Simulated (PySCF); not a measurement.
# Run report: C6H14, NMR shielding calculation

The run: NMR shielding calculation of C6H14, SMILES CCCCCC. Method and program: GIAO PBE0/pcSseg-1 NMR shielding, non-relativistic, IEF-PCM chloroform (PySCF 2.14.0).

The geometry comes from this level: PBE0-D3(BJ)/def2-SVP. Figures and captions count atoms from 1; the log counts them from 0 in places.

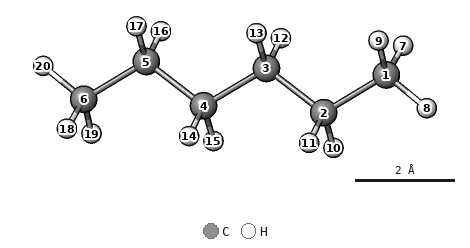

The input geometry (ball-and-stick view, seen at a tilt; atoms are numbered from 1 in the order of the input). Bond lengths as drawn: C–C 1.52 Å and C–H 1.10 to 1.11 Å.

**Key numbers**

| quantity | value |
| --- | --- |
| outcome | converged |
| total energy | −236.749445 hartree |
| HOMO | −8.74 eV |
| LUMO | 1.67 eV |
| dipole moment | 0.00 D |
| isotropic shielding, C | 148.0 to 168.2 ppm |
| isotropic shielding, H | 30.1 to 30.4 ppm |
| hardware | 1 CPU thread, shared host |
| wall time | 19 s |
| peak memory | 1.1 GiB |

**Input file**
```
{"job": {"xc": "PBE0", "basis": "pcSseg-1", "solvent": "chloroform", "kind": "nmr", "pop": false}, "charge": 0, "multiplicity": 1}
C     -3.167916    -0.492166    -0.296764
C     -1.817953    -0.083362    -0.863573
C     -0.677834    -0.203304     0.138279
C      0.677359     0.204155    -0.420492
C      1.817343     0.084927     0.581601
C      3.167443     0.492999     0.014602
H     -3.157089    -1.540213     0.044286
H     -3.970598    -0.394193    -1.043675
H     -3.442211     0.130986     0.569977
H     -1.586045    -0.699596    -1.750611
H     -1.868958     0.957499    -1.230091
H     -0.623619    -1.244694     0.505931
H     -0.906878     0.413406     1.027019
H      0.622994     1.245385    -0.788590
H      0.906651    -0.412886    -1.308934
H      1.868143    -0.955611     0.949098
H      1.585409     0.702009     1.468025
H      3.156564     1.540479    -0.328210
H      3.442192    -0.131562    -0.850969
H      3.969855     0.396418     0.761985
```

The first line tells a small driver script what to run in PySCF; the rest is the geometry in Å.

Command:
```bash
OMP_NUM_THREADS=1 python <driver script> task.json out
```

**Output**
```
coarse grid: 15200 points
cycle   1  E = -236.6602169770  dE =  2.239e-01  |g| = 4.248e-01  |ddm| = 3.613e+00
cycle   2  E = -236.6528904740  dE =  7.327e-03  |g| = 4.694e-01  |ddm| = 7.855e-01
cycle   3  E = -236.7119935960  dE = -5.910e-02  |g| = 1.546e-02  |ddm| = 4.041e-01
cycle   4  E = -236.7120321179  dE = -3.852e-05  |g| = 8.293e-03  |ddm| = 1.944e-02
cycle   5  E = -236.7120465780  dE = -1.446e-05  |g| = 2.865e-03  |ddm| = 8.011e-03
cycle   6  E = -236.7120485321  dE = -1.954e-06  |g| = 2.543e-04  |ddm| = 2.122e-03
final grid: 142456 points
cycle   7  E = -236.7494225244  dE = -4.115e-05  |g| = 9.223e-03  |ddm| = 2.758e-02
cycle   8  E = -236.7494170154  dE =  5.509e-06  |g| = 1.038e-02  |ddm| = 1.647e-02
cycle   9  E = -236.7494454408  dE = -2.843e-05  |g| = 1.755e-04  |ddm| = 8.491e-03
cycle  10  E = -236.7494454449  dE = -4.105e-09  |g| = 1.171e-04  |ddm| = 2.370e-04
cycle  11  E = -236.7494454481  dE = -3.223e-09  |g| = 2.336e-05  |ddm| = 1.007e-04
cycle  12  E = -236.7494454483  dE = -1.263e-10  |g| = 3.593e-06  |ddm| = 2.020e-05
```

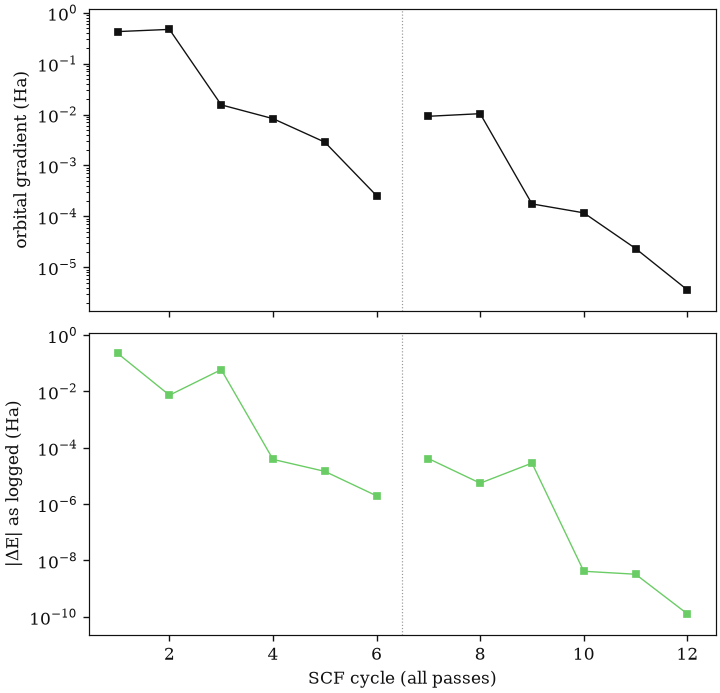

Convergence of the self-consistent field: orbital gradient and size of the energy change against the SCF cycle. The dotted line marks the change from a coarse to the final integration grid. The first 6 cycles use a coarse grid, the final grid takes over at cycle 7, and the field converges after 12 cycles in all.

```
converged SCF energy = -236.7494454483

GIAO shielding tensors (ppm)
atom      isotropic    diamagn.    paramagn.     s11        s22        s33       span
  0 C      168.178     244.394     -76.215    156.458    161.589    186.488     30.030
  1 C      157.525     247.101     -89.576    145.135    155.487    171.955     26.820
  2 C      148.032     250.280    -102.248    127.675    144.250    172.172     44.497
  3 C      148.033     250.283    -102.250    127.676    144.250    172.172     44.495
  4 C      157.525     247.238     -89.713    145.134    155.486    171.955     26.821
  5 C      168.179     244.297     -76.118    156.459    161.589    186.488     30.029
  6 H       30.349      28.475       1.875     26.253     28.578     36.217      9.964
  7 H       30.065      26.224       3.841     25.483     27.302     37.410     11.927
  8 H       30.350      28.528       1.822     26.253     28.581     36.217      9.965
  9 H       30.053      31.582      -1.529     25.090     30.284     34.785      9.696
 10 H       30.054      31.633      -1.579     25.090     30.285     34.787      9.697
 11 H       30.185      34.074      -3.889     25.635     31.234     33.686      8.051
 12 H       30.185      34.113      -3.928     25.633     31.237     33.685      8.052
 13 H       30.185      33.950      -3.765     25.634     31.236     33.686      8.051
 14 H       30.185      33.911      -3.726     25.633     31.235     33.686      8.052
 15 H       30.054      31.866      -1.812     25.090     30.286     34.786      9.696
 16 H       30.053      31.917      -1.864     25.090     30.283     34.786      9.696
 17 H       30.350      28.386       1.963     26.253     28.580     36.216      9.964
 18 H       30.350      28.335       2.015     26.253     28.579     36.218      9.965
 19 H       30.065      26.395       3.670     25.483     27.302     37.410     11.927
```

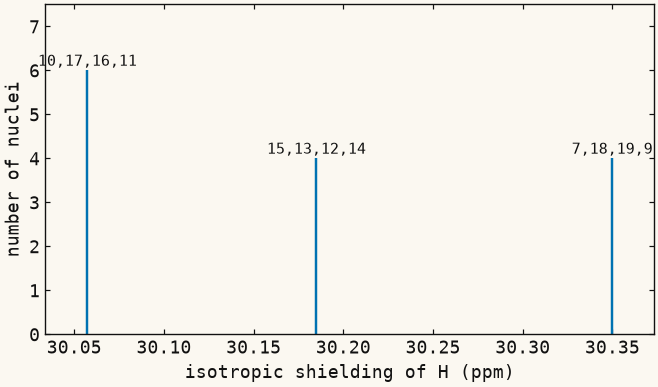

Isotropic shieldings of the hydrogen nuclei in this fixed geometry, labelled by atom number; shielding grows to the right, so chemical shift grows to the left. The least shielded is H10 (30.1 ppm), the most shielded H9 (30.4 ppm).

Hardware used: one thread of Arm Neoverse V1. The machine was shared with other jobs.
